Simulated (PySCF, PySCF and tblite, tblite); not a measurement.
# C₈H₁₃N: a path driven as ring inversion, and NMR exchange, part 2 of 4

PySCF and tblite. Atoms count from 0. The steps go on from the part before.

### Step 12. Shieldings, start: BP86/pcSseg-1

What the job is given:

```
{"job": {"kind": "nmr", "xc": "BP86", "basis": "pcSseg-1", "pop": false}, "charge": 0, "multiplicity": 1}
C      2.357905     0.505228    -0.157268
C      0.993750    -0.156623    -0.331183
C      0.495222    -0.757242     0.983692
C     -0.859731    -1.434442     0.797032
C     -1.887308    -0.438439     0.268193
C     -1.412429     0.170864    -1.047495
C     -0.044986     0.848110    -0.867189
C     -0.176610     1.971563     0.030016
N     -0.293189     2.862274     0.738002
H      3.088024    -0.221480     0.192021
H      2.710953     0.919221    -1.100086
H      2.300050     1.311880     0.570953
H      1.082724    -0.960455    -1.072068
H      0.406807     0.036527     1.729508
H      1.224693    -1.482418     1.350846
H     -1.200008    -1.847145     1.748368
H     -0.758148    -2.262496     0.090428
H     -2.847417    -0.935709     0.116630
H     -2.032786     0.357839     1.001994
H     -2.140777     0.901134    -1.407537
H     -1.315645    -0.612355    -1.803500
H      0.298493     1.243550    -1.832208
```

What it wrote:

```text
coarse grid: 17816 points
cycle   1  E = -367.1706519022  dE =  8.061e-01  |g| = 6.990e-01  |ddm| = 4.235e+00
cycle   2  E = -366.8919074423  dE =  2.787e-01  |g| = 1.285e+00  |ddm| = 1.844e+00
cycle   3  E = -367.2610198125  dE = -3.691e-01  |g| = 4.277e-01  |ddm| = 1.285e+00
cycle   4  E = -367.3002512953  dE = -3.923e-02  |g| = 8.969e-02  |ddm| = 3.330e-01
cycle   5  E = -367.3019779478  dE = -1.727e-03  |g| = 2.120e-02  |ddm| = 1.117e-01
cycle   6  E = -367.3020666286  dE = -8.868e-05  |g| = 8.549e-03  |ddm| = 2.605e-02
cycle   7  E = -367.3020831978  dE = -1.657e-05  |g| = 1.206e-03  |ddm| = 7.901e-03
cycle   8  E = -367.3020835519  dE = -3.542e-07  |g| = 3.275e-04  |ddm| = 1.719e-03
final grid: 170496 points
cycle   9  E = -367.3791933884  dE = -1.309e-04  |g| = 7.233e-03  |ddm| = 6.601e-02
cycle  10  E = -367.3791714832  dE =  2.191e-05  |g| = 1.185e-02  |ddm| = 1.641e-02
cycle  11  E = -367.3792049618  dE = -3.348e-05  |g| = 3.010e-03  |ddm| = 1.051e-02
cycle  12  E = -367.3792066282  dE = -1.666e-06  |g| = 1.194e-03  |ddm| = 2.613e-03
cycle  13  E = -367.3792069115  dE = -2.834e-07  |g| = 1.661e-04  |ddm| = 1.159e-03
cycle  14  E = -367.3792069171  dE = -5.546e-09  |g| = 6.614e-05  |ddm| = 1.868e-04
cycle  15  E = -367.3792069181  dE = -1.025e-09  |g| = 1.058e-05  |ddm| = 5.994e-05
cycle  16  E = -367.3792069181  dE = -2.581e-11  |g| = 2.704e-06  |ddm| = 1.317e-05
converged SCF energy = -367.3792069181

GIAO shielding tensors (ppm)
atom      isotropic    diamagn.    paramagn.     s11        s22        s33       span
  0 C      158.001     246.260     -88.259    138.964    150.709    184.330     45.366
  1 C      140.778     247.652    -106.874    136.233    136.894    149.208     12.975
  2 C      146.027     249.267    -103.240    138.503    140.613    158.966     20.463
  3 C      150.146     248.070     -97.924    146.591    151.794    152.054      5.463
  4 C      154.705     248.633     -93.927    149.039    156.074    159.004      9.965
  5 C      146.268     247.136    -100.867    141.426    144.495    152.884     11.457
  6 C      145.046     251.630    -106.584    130.947    149.835    154.355     23.408
  7 C       61.008     261.879    -200.871    -56.194    -49.436    288.653    344.847
  8 N      -33.709     342.803    -376.512   -198.722   -193.738    291.332    490.054
  9 H       30.617      29.178       1.439     26.223     28.246     37.382     11.159
 10 H       30.674      29.221       1.453     26.559     27.827     37.635     11.075
 11 H       30.258      30.410      -0.152     26.355     29.827     34.593      8.238
 12 H       30.254      33.369      -3.115     26.328     29.705     34.731      8.403
 13 H       30.047      33.056      -3.009     27.806     29.007     33.328      5.522
 14 H       30.084      31.587      -1.503     24.895     29.473     35.884     10.989
 15 H       29.747      29.551       0.196     24.921     27.661     36.658     11.737
 16 H       30.465      31.160      -0.696     26.575     28.555     36.264      9.688
 17 H       30.022      28.929       1.092     25.110     27.790     37.166     12.057
 18 H       29.747      31.433      -1.686     26.388     28.456     34.398      8.010
 19 H       29.559      29.572      -0.013     25.022     27.661     35.993     10.972
 20 H       30.172      31.117      -0.945     26.616     27.921     35.977      9.361
 21 H       28.974      30.988      -2.014     25.812     26.662     34.449      8.638
```

It took 64 s on 1 thread of Arm Neoverse V1, shared host; peak memory 0.84 GiB.

This run: HOMO -7.49 eV, LUMO -0.28 eV; dipole 3.87 D.

### Step 13. Shieldings, saddle of leg 5: BP86/pcSseg-1

What the job is given:

```
{"job": {"kind": "nmr", "xc": "BP86", "basis": "pcSseg-1", "pop": false}, "charge": 0, "multiplicity": 1}
C      1.407650     0.951619     0.771761
C      1.097477     0.047268    -0.416882
C      0.793723    -1.393559    -0.014861
C     -0.360280    -1.480409     0.981977
C     -1.522192    -0.493923     0.738749
C     -1.456748     0.439217    -0.490010
C     -0.107873     0.536176    -1.237791
C      0.095437     1.895417    -1.676659
N      0.254224     2.976424    -2.014965
H      2.231723     0.536811     1.348525
H      1.696894     1.940755     0.422176
H      0.548380     1.061151     1.425571
H      1.972626     0.047226    -1.078580
H      1.679835    -1.851849     0.428686
H      0.549869    -1.960435    -0.917182
H      0.037503    -1.303002     1.982360
H     -0.742768    -2.502515     0.973973
H     -2.450873    -1.062050     0.666828
H     -1.620050     0.131246     1.627989
H     -1.740763     1.442462    -0.163462
H     -2.209408     0.126849    -1.216198
H     -0.154387    -0.084881    -2.142005
```

What it wrote:

```text
coarse grid: 17816 points
cycle   1  E = -367.1540748716  dE =  7.939e-01  |g| = 6.968e-01  |ddm| = 4.278e+00
cycle   2  E = -366.8558523307  dE =  2.982e-01  |g| = 1.323e+00  |ddm| = 1.948e+00
cycle   3  E = -367.2437446122  dE = -3.879e-01  |g| = 4.207e-01  |ddm| = 1.391e+00
cycle   4  E = -367.2812143669  dE = -3.747e-02  |g| = 1.035e-01  |ddm| = 3.478e-01
cycle   5  E = -367.2835795479  dE = -2.365e-03  |g| = 2.019e-02  |ddm| = 1.280e-01
cycle   6  E = -367.2836648126  dE = -8.526e-05  |g| = 8.113e-03  |ddm| = 2.805e-02
cycle   7  E = -367.2836791090  dE = -1.430e-05  |g| = 1.587e-03  |ddm| = 8.238e-03
cycle   8  E = -367.2836797370  dE = -6.281e-07  |g| = 3.356e-04  |ddm| = 2.236e-03
final grid: 170496 points
cycle   9  E = -367.3603364899  dE = -1.270e-04  |g| = 7.129e-03  |ddm| = 6.392e-02
cycle  10  E = -367.3603157647  dE =  2.073e-05  |g| = 1.151e-02  |ddm| = 1.676e-02
cycle  11  E = -367.3603491026  dE = -3.334e-05  |g| = 1.323e-03  |ddm| = 1.085e-02
cycle  12  E = -367.3603494109  dE = -3.083e-07  |g| = 8.626e-04  |ddm| = 1.759e-03
cycle  13  E = -367.3603495274  dE = -1.165e-07  |g| = 2.294e-04  |ddm| = 7.823e-04
cycle  14  E = -367.3603495381  dE = -1.076e-08  |g| = 5.899e-05  |ddm| = 2.291e-04
cycle  15  E = -367.3603495137  dE =  2.444e-08  |g| = 1.404e-05  |ddm| = 5.736e-05
cycle  16  E = -367.3603495137  dE = -4.832e-11  |g| = 3.289e-06  |ddm| = 1.893e-05
converged SCF energy = -367.3603495137

GIAO shielding tensors (ppm)
atom      isotropic    diamagn.    paramagn.     s11        s22        s33       span
  0 C      166.227     248.832     -82.605    154.085    162.117    182.480     28.395
  1 C      146.405     247.902    -101.497    142.728    146.286    150.200      7.473
  2 C      149.230     247.251     -98.021    138.160    147.413    162.116     23.956
  3 C      164.776     246.486     -81.710    152.063    166.182    176.084     24.020
  4 C      166.824     244.894     -78.070    152.917    173.520    174.036     21.119
  5 C      158.825     245.158     -86.333    139.875    163.666    172.934     33.058
  6 C      151.292     249.263     -97.972    137.202    154.963    161.709     24.507
  7 C       57.551     259.234    -201.683    -66.054    -53.141    291.848    357.902
  8 N      -25.273     342.393    -367.666   -191.631   -168.305    284.116    475.747
  9 H       30.786      30.395       0.392     26.508     27.983     37.868     11.360
 10 H       29.879      30.876      -0.997     25.033     28.617     35.988     10.955
 11 H       30.696      32.240      -1.544     26.487     31.124     34.478      7.991
 12 H       29.643      31.829      -2.186     26.540     26.877     35.511      8.970
 13 H       30.004      30.519      -0.516     25.782     27.805     36.423     10.641
 14 H       30.333      31.205      -0.872     25.974     28.533     36.490     10.516
 15 H       29.906      30.549      -0.643     26.021     27.994     35.702      9.681
 16 H       29.983      29.069       0.914     24.530     28.361     37.057     12.527
 17 H       29.925      28.970       0.955     23.747     28.893     37.134     13.388
 18 H       29.794      30.224      -0.430     25.208     28.514     35.660     10.452
 19 H       29.681      30.448      -0.767     24.770     29.617     34.654      9.884
 20 H       29.560      29.379       0.181     23.917     28.927     35.837     11.920
 21 H       29.079      30.314      -1.234     25.761     26.912     34.564      8.803
```

Wall time 74 s (1 thread of Arm Neoverse V1, shared host); peak memory 0.78 GiB.

This run: HOMO -7.44 eV, LUMO -0.32 eV; dipole 4.25 D.

Orbitals, density, ELF and potential are computed afterwards from the orbital file.

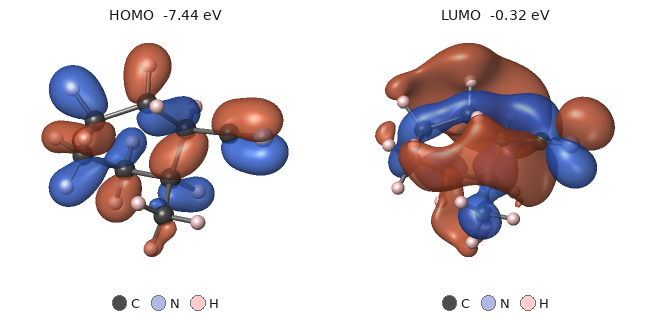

Frontier orbitals at BP86/pcSseg-1; each surface holds 70 % of the orbital's density, blue and red mark the sign.

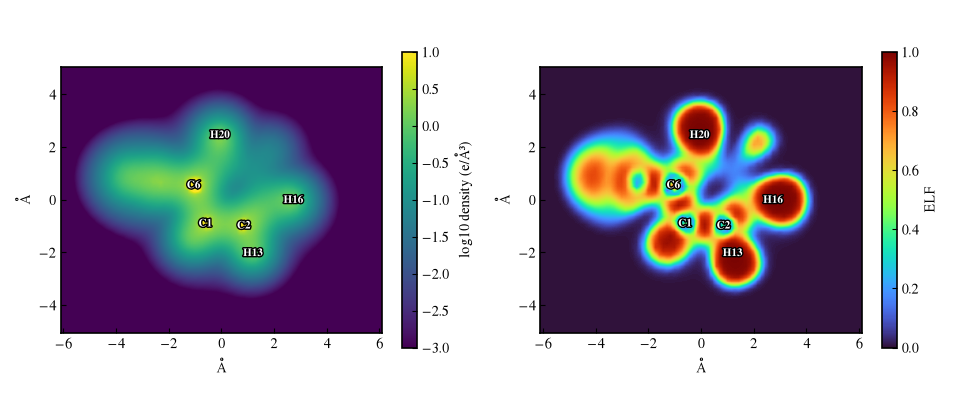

Density (left) and ELF (right) in a plane through or near 6 of the atoms.

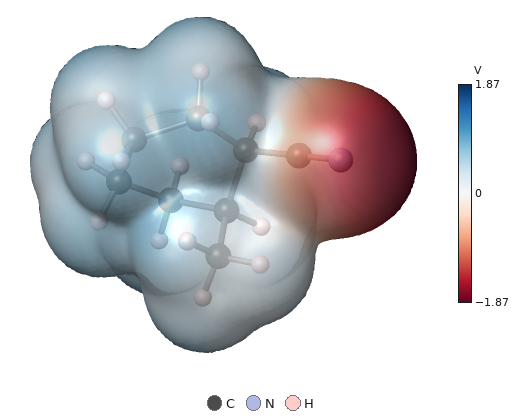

The potential that a unit positive charge feels on the 0.002 e/bohr³ surface, from -1.87 V near N8 to 1.02 V near H21.

### Step 14. Shieldings, end: BP86/pcSseg-1

What the job is given:

```
{"job": {"kind": "nmr", "xc": "BP86", "basis": "pcSseg-1", "pop": false}, "charge": 0, "multiplicity": 1}
C      1.616851     0.984695     0.603691
C      1.064175     0.008613    -0.433148
C      0.744112    -1.362880     0.170622
C     -0.466576    -1.323557     1.099722
C     -1.691260    -0.786555     0.365679
C     -1.411819     0.601681    -0.200253
C     -0.197632     0.550735    -1.138820
C      0.050626     1.857423    -1.696585
N      0.240947     2.896916    -2.134176
H      2.526703     0.580181     1.042045
H      1.856268     1.936649     0.134321
H      0.907493     1.169690     1.405185
H      1.838303    -0.128060    -1.198828
H      1.617160    -1.726769     0.716033
H      0.543024    -2.068424    -0.640207
H     -0.252835    -0.692747     1.963869
H     -0.670510    -2.330011     1.470682
H     -1.952393    -1.465626    -0.450246
H     -2.543966    -0.739679     1.045739
H     -1.221029     1.304654     0.612329
H     -2.281100     0.964373    -0.754021
H     -0.435859    -0.119387    -1.976210
```

What it wrote:

```text
coarse grid: 17816 points
cycle   1  E = -367.1667303730  dE =  8.061e-01  |g| = 7.038e-01  |ddm| = 4.263e+00
cycle   2  E = -366.8662161757  dE =  3.005e-01  |g| = 1.330e+00  |ddm| = 1.957e+00
cycle   3  E = -367.2587997607  dE = -3.926e-01  |g| = 4.225e-01  |ddm| = 1.390e+00
cycle   4  E = -367.2966564201  dE = -3.786e-02  |g| = 1.010e-01  |ddm| = 3.482e-01
cycle   5  E = -367.2989011231  dE = -2.245e-03  |g| = 2.131e-02  |ddm| = 1.255e-01
cycle   6  E = -367.2989970506  dE = -9.593e-05  |g| = 8.026e-03  |ddm| = 2.872e-02
cycle   7  E = -367.2990129960  dE = -1.595e-05  |g| = 1.679e-03  |ddm| = 8.016e-03
cycle   8  E = -367.2990137050  dE = -7.091e-07  |g| = 3.478e-04  |ddm| = 2.326e-03
final grid: 170496 points
cycle   9  E = -367.3769645035  dE = -1.209e-04  |g| = 7.429e-03  |ddm| = 5.420e-02
cycle  10  E = -367.3769424614  dE =  2.204e-05  |g| = 1.188e-02  |ddm| = 1.642e-02
cycle  11  E = -367.3769781833  dE = -3.572e-05  |g| = 1.352e-03  |ddm| = 1.076e-02
cycle  12  E = -367.3769784807  dE = -2.974e-07  |g| = 8.608e-04  |ddm| = 1.765e-03
cycle  13  E = -367.3769786057  dE = -1.250e-07  |g| = 2.440e-04  |ddm| = 7.869e-04
cycle  14  E = -367.3769786438  dE = -3.816e-08  |g| = 6.734e-05  |ddm| = 2.427e-04
cycle  15  E = -367.3769786187  dE =  2.512e-08  |g| = 1.445e-05  |ddm| = 6.588e-05
cycle  16  E = -367.3769786449  dE = -2.620e-08  |g| = 3.385e-06  |ddm| = 1.907e-05
cycle  17  E = -367.3769786449  dE = -5.230e-12  |g| = 8.698e-07  |ddm| = 4.731e-06
converged SCF energy = -367.3769786449

GIAO shielding tensors (ppm)
atom      isotropic    diamagn.    paramagn.     s11        s22        s33       span
  0 C      166.605     248.625     -82.020    147.897    168.684    183.233     35.336
  1 C      145.808     247.209    -101.400    142.183    146.488    148.754      6.571
  2 C      145.741     247.493    -101.752    139.787    142.648    154.787     15.000
  3 C      158.177     247.760     -89.583    149.798    157.376    167.358     17.560
  4 C      150.609     247.547     -96.938    146.774    151.141    153.913      7.138
  5 C      152.132     247.399     -95.267    145.071    145.648    165.676     20.605
  6 C      147.368     249.838    -102.470    137.767    148.633    155.703     17.936
  7 C       59.123     258.959    -199.836    -61.357    -52.849    291.575    352.933
  8 N      -27.354     342.614    -369.968   -190.380   -177.922    286.241    476.621
  9 H       30.920      30.083       0.837     26.609     28.200     37.951     11.343
 10 H       30.017      30.812      -0.795     24.839     29.265     35.948     11.109
 11 H       30.305      31.759      -1.454     26.369     30.352     34.195      7.825
 12 H       29.526      31.888      -2.362     26.466     26.815     35.296      8.830
 13 H       29.955      30.783      -0.828     25.611     28.221     36.033     10.422
 14 H       30.146      31.284      -1.137     26.192     28.262     35.985      9.793
 15 H       30.103      31.213      -1.111     26.534     29.052     34.721      8.187
 16 H       30.213      29.007       1.207     25.226     27.923     37.491     12.266
 17 H       30.478      30.392       0.087     26.568     28.574     36.293      9.725
 18 H       29.808      28.942       0.866     25.055     27.691     36.677     11.622
 19 H       29.922      31.474      -1.552     27.166     29.066     33.532      6.366
 20 H       29.836      29.594       0.242     24.779     28.771     35.956     11.177
 21 H       29.203      30.810      -1.607     25.311     28.414     33.883      8.573
```

Run time: 67 s. Hardware: 1 thread of Arm Neoverse V1, shared host; peak memory 0.79 GiB.

Key values: HOMO -7.51 eV, LUMO -0.12 eV; dipole 4.24 D.

### Step 15. Single-point energy, saddle of leg 1: BP86/pcSseg-1

What the job is given:

```
{"job": {"kind": "sp", "xc": "BP86", "basis": "pcSseg-1", "pop": false}, "charge": 0, "multiplicity": 1}
C      2.374180     0.374617    -0.236989
C      0.948838    -0.167809    -0.286449
C      0.433334    -0.569015     1.092017
C     -0.809013    -1.433901     0.926802
C     -1.871562    -0.833871    -0.015648
C     -1.508682     0.437836    -0.815581
C     -0.022886     0.877450    -0.854424
C      0.103106     2.110169    -0.108961
N      0.169326     3.088770     0.479516
H      3.055757    -0.395074     0.118387
H      2.701937     0.692112    -1.225370
H      2.437230     1.227494     0.435629
H      0.928736    -1.046241    -0.941806
H      0.207435     0.329162     1.671237
H      1.194331    -1.133843     1.633935
H     -1.254194    -1.620221     1.905203
H     -0.491070    -2.401357     0.530462
H     -2.160701    -1.608736    -0.727631
H     -2.764269    -0.604415     0.567370
H     -2.086438     1.274525    -0.415313
H     -1.845990     0.294719    -1.843448
H      0.260593     1.107629    -1.888939
```

What it wrote:

```text
coarse grid: 17816 points
cycle   1  E = -367.1545104359  dE =  7.946e-01  |g| = 6.940e-01  |ddm| = 4.238e+00
cycle   2  E = -366.8749870958  dE =  2.795e-01  |g| = 1.287e+00  |ddm| = 1.845e+00
cycle   3  E = -367.2410926053  dE = -3.661e-01  |g| = 4.360e-01  |ddm| = 1.295e+00
cycle   4  E = -367.2821227126  dE = -4.103e-02  |g| = 8.759e-02  |ddm| = 3.390e-01
cycle   5  E = -367.2837829210  dE = -1.660e-03  |g| = 2.142e-02  |ddm| = 1.117e-01
cycle   6  E = -367.2838763020  dE = -9.338e-05  |g| = 8.430e-03  |ddm| = 2.707e-02
cycle   7  E = -367.2838931080  dE = -1.681e-05  |g| = 1.247e-03  |ddm| = 7.974e-03
cycle   8  E = -367.2838934857  dE = -3.777e-07  |g| = 3.319e-04  |ddm| = 1.792e-03
final grid: 170496 points
cycle   9  E = -367.3605923598  dE = -9.797e-05  |g| = 7.204e-03  |ddm| = 5.337e-02
cycle  10  E = -367.3605697984  dE =  2.256e-05  |g| = 1.199e-02  |ddm| = 1.668e-02
cycle  11  E = -367.3606038374  dE = -3.404e-05  |g| = 2.923e-03  |ddm| = 1.058e-02
cycle  12  E = -367.3606055908  dE = -1.753e-06  |g| = 9.253e-04  |ddm| = 2.449e-03
cycle  13  E = -367.3606057787  dE = -1.880e-07  |g| = 1.807e-04  |ddm| = 9.756e-04
cycle  14  E = -367.3606057918  dE = -1.301e-08  |g| = 5.192e-05  |ddm| = 1.963e-04
cycle  15  E = -367.3606057924  dE = -6.249e-10  |g| = 1.010e-05  |ddm| = 5.045e-05
converged SCF energy = -367.3606057924
```

Run time: 43 s. Hardware: 1 thread of Arm Neoverse V1, shared host; peak memory 0.56 GiB.

This run: HOMO -7.39 eV, LUMO -0.37 eV; dipole 4.00 D.

**Single-point energy, minimum 1: BP86/pcSseg-1**

What the job is given:

```
{"job": {"kind": "sp", "xc": "BP86", "basis": "pcSseg-1", "pop": false}, "charge": 0, "multiplicity": 1}
C      2.325456     0.372799    -0.209654
C      0.904005    -0.179206    -0.275533
C      0.393226    -0.596958     1.101997
C     -0.912621    -1.393917     0.980170
C     -1.727250    -0.954762    -0.242417
C     -1.543759     0.536208    -0.497255
C     -0.080049     0.849532    -0.882686
C      0.220814     2.188685    -0.435990
N      0.420583     3.253041    -0.067944
H      3.014623    -0.405484     0.111101
H      2.645260     0.732217    -1.186065
H      2.387566     1.199122     0.495174
H      0.911433    -1.061604    -0.924511
H      0.237003     0.301733     1.702796
H      1.147798    -1.199782     1.609774
H     -1.503302    -1.253220     1.886802
H     -0.691497    -2.459581     0.897288
H     -1.412272    -1.510966    -1.127769
H     -2.784300    -1.171956    -0.081104
H     -1.810825     1.085575     0.408609
H     -2.210568     0.873056    -1.293061
H      0.030982     0.838852    -1.973751
```

What it wrote:

```text
coarse grid: 17816 points
cycle   1  E = -367.1615940361  dE =  8.018e-01  |g| = 6.970e-01  |ddm| = 4.289e+00
cycle   2  E = -366.8774728225  dE =  2.841e-01  |g| = 1.297e+00  |ddm| = 1.870e+00
cycle   3  E = -367.2496172322  dE = -3.721e-01  |g| = 4.334e-01  |ddm| = 1.316e+00
cycle   4  E = -367.2900608466  dE = -4.044e-02  |g| = 8.908e-02  |ddm| = 3.406e-01
cycle   5  E = -367.2917691596  dE = -1.708e-03  |g| = 2.290e-02  |ddm| = 1.148e-01
cycle   6  E = -367.2918780224  dE = -1.089e-04  |g| = 8.343e-03  |ddm| = 2.870e-02
cycle   7  E = -367.2918955972  dE = -1.757e-05  |g| = 1.415e-03  |ddm| = 8.008e-03
cycle   8  E = -367.2918960955  dE = -4.983e-07  |g| = 3.259e-04  |ddm| = 2.003e-03
final grid: 170496 points
cycle   9  E = -367.3687752216  dE = -1.133e-04  |g| = 6.750e-03  |ddm| = 6.225e-02
cycle  10  E = -367.3687592610  dE =  1.596e-05  |g| = 1.033e-02  |ddm| = 1.500e-02
cycle  11  E = -367.3687867828  dE = -2.752e-05  |g| = 1.315e-03  |ddm| = 9.462e-03
cycle  12  E = -367.3687870299  dE = -2.471e-07  |g| = 8.893e-04  |ddm| = 1.620e-03
cycle  13  E = -367.3687871934  dE = -1.635e-07  |g| = 2.248e-04  |ddm| = 7.761e-04
cycle  14  E = -367.3687872037  dE = -1.032e-08  |g| = 6.511e-05  |ddm| = 2.237e-04
cycle  15  E = -367.3687872047  dE = -9.853e-10  |g| = 1.076e-05  |ddm| = 5.994e-05
converged SCF energy = -367.3687872047
```

It took 44 s on 1 thread of Arm Neoverse V1, shared host; peak memory 0.56 GiB.

Key values: HOMO -7.50 eV, LUMO -0.36 eV; dipole 4.10 D.

[end of part 2 of 4]
